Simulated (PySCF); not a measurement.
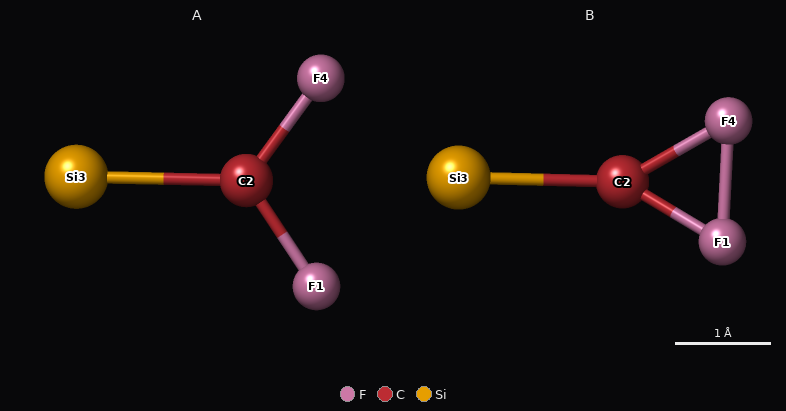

Two geometries of SiCF2, drawn at one scale. One is the start of a relaxation, the other its converged end. The picture is a ball-and-stick view, seen at a tilt.

Level of theory: RKS PBE-D4/def2-SVP, density fitting (PySCF). 

Q: Which of the two is the end point?

A: Structure A is the relaxed one. Over 13 geometry steps the energy falls by 314.6 kcal/mol. The atom that moves furthest after the best rigid fit is F1 (0.50 Å). By element the largest moves are F 0.50 Å, C 0.28 Å, Si 0.12 Å. Near-neighbour distances that change, for instance: F1–F4 1.274 → 2.194 Å, C2–Si3 1.728 → 1.798 Å, F1–C2 1.272 → 1.337 Å, C2–F4 1.350 → 1.337 Å. Bond angles that change, for instance: F1–C2–F4 58.1° → 110.3°, F1–C2–Si3 145.3° → 124.6°, Si3–C2–F4 142.7° → 125.1°.

Cost: the PySCF run behind this (4 atoms in its input) needed 51 s on 2 threads of Arm Neoverse V1. The host was shared with other jobs.
